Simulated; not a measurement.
System: U⁸⁶⁺ (Z = 92, 6 electrons), configuration [He] 2s2 2p2 (high spin). Method: scalar-relativistic Kohn-Sham, LDA (Slater exchange, VWN5 correlation), spin-polarised, spherical densities, finite nucleus; computed with the in-house radial solver.

```
Z 92
configuration [He] 2s2 2p2
relativity scalar-relativistic
functional lda,vwn5
spin polarised
nucleus finite rms 5.8571 fm
c 137.035999084
```

Wanted: the radial spin density.

The curve integrates to 2 unpaired electrons, held by 2p (+2). Its largest value, 36.7 electrons/bohr, lies near r = 0.040 bohr. Regions of the opposite sign are negligible.

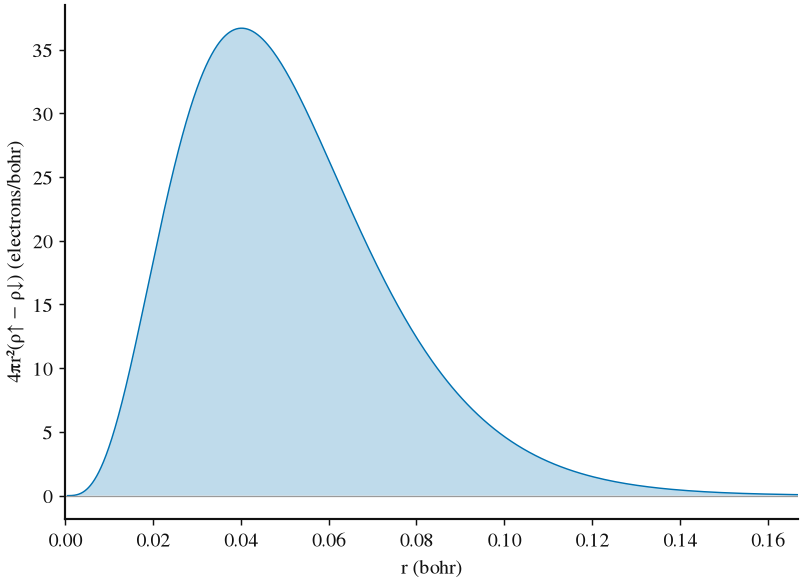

The run behind this needed 0.06 s of wall time on one thread (processor not recorded).
